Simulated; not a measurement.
CH7FN2Si

Input

```
crystal:
  periodic: [false, false, false]
  atoms:
    - {symbol: C, position_ang: [-0.660538, 2.783960, -0.346686]}
    - {symbol: F, position_ang: [1.874208, 2.069137, 0.542534]}
    - {symbol: "N", position_ang: [-0.193440, 0.175444, 0.831493]}
    - {symbol: "N", position_ang: [1.173785, 0.603027, -1.520515]}
    - {symbol: Si, position_ang: [0.547185, 1.382595, -0.127279]}
    - {symbol: H, position_ang: [-0.964572, 3.206285, 0.624469]}
    - {symbol: H, position_ang: [-0.203477, 3.597205, -0.930990]}
    - {symbol: H, position_ang: [-1.567974, 2.452326, -0.873952]}
    - {symbol: H, position_ang: [0.295506, -0.690791, 1.025476]}
    - {symbol: H, position_ang: [-0.842287, 0.414482, 1.571162]}
    - {symbol: H, position_ang: [0.592669, 0.006907, -2.095628]}
    - {symbol: H, position_ang: [1.936821, 1.013464, -2.044028]}
basis:
  gaussian:
    orbitals: def2-TZVPD
hamiltonian:
  xc: {name: PBE0}
output: {forces: true, orbitals: {seedname: orbitals}}
```

Command:

```sh
dft run input.yaml --threads 2 --pin off --max-ram 4350MiB --events-out events.jsonl --progress --plain --runs-dir runs
```

Geometry: PBE0-D3(BJ)/def2-SVP.

Computed with an electronic-structure code, isolated molecule in a Gaussian basis; Kohn-Sham density functional theory, functional PBE0.

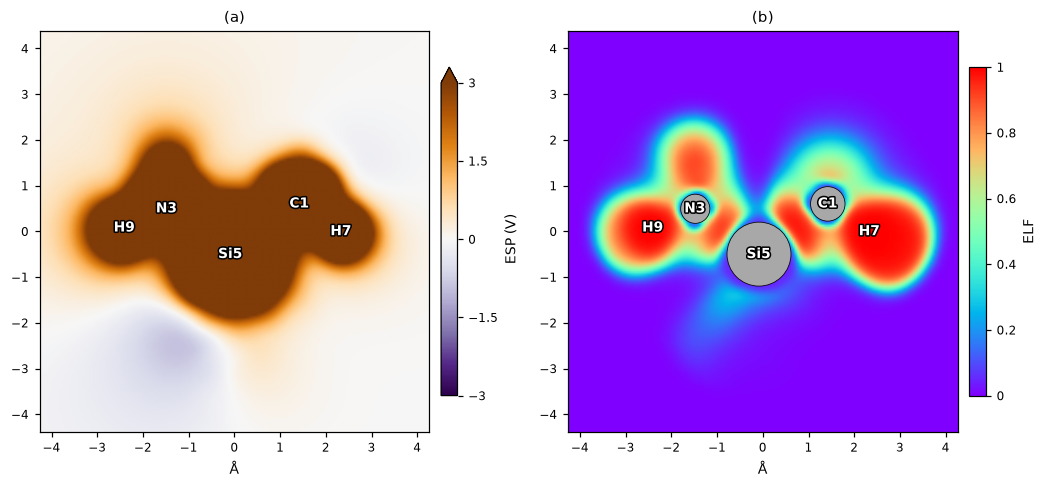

Figure 1. (a) molecular electrostatic potential; (b) ELF on the plane of atoms C1, Si5 and N3. Grey discs cover the atomic cores in the ELF map.

### What do the fields say about this system?

- The section cuts through C, N, Si and H sites.
- Si–N (1.71 Å): the ELF peaks at about 0.90 between the atoms, as expected for a polar covalent bond.
- C–Si (1.86 Å): the ELF peaks at about 0.95 between the atoms (localised, covalent bonding).
- N–H (1.01 Å): the ELF climbs to about 1 towards the hydrogen, as it does in any bond to H: a covalent bond by its length.
- C–H (1.10 Å): the ELF climbs to about 1 towards the hydrogen: a covalent bond by its length.
- In this plane, outside the dense part of the molecule, the potential is most negative (−0.9 V) near N4, which lies off the plane.

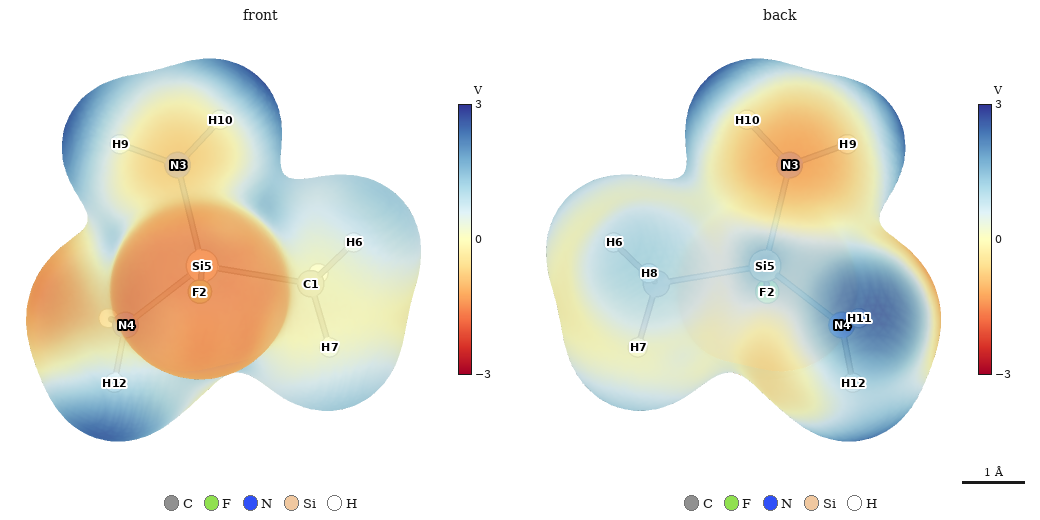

Figure 2. The electrostatic potential painted on the density surface at 0.004 e/bohr³, seen from the front and from behind; red is negative and blue positive.

### Which sites attract a positive test charge, and which a negative one?

A positive charge is drawn to the negative regions and a negative charge to the positive ones. The most negative region (about −1.5 V, or −35 kcal/mol for a unit charge) lies over F2, the most positive (about +2.5 V, or +58 kcal/mol for a unit charge) over H9, H10, H11 and H12.

### How polar is the molecule by this calculation?

Its dipole moment is 1.90 D.

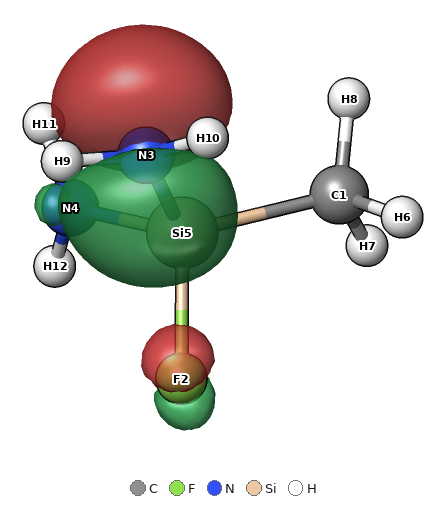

Figure 3. The HOMO−1 at ±0.15 Å⁻³ᐟ² (green and red are the two phases), seen from one side.

### What is the character of this orbital?

By Hirshfeld shares it lies mainly on N3 (about 70 %); largely a lone pair of N3. Its energy is −7.82 eV.

Run time: the run behind this (12 atoms in its input) took 9.9 s on 2 threads of Arm Neoverse V1. The host was shared with other jobs. The program was a development build.
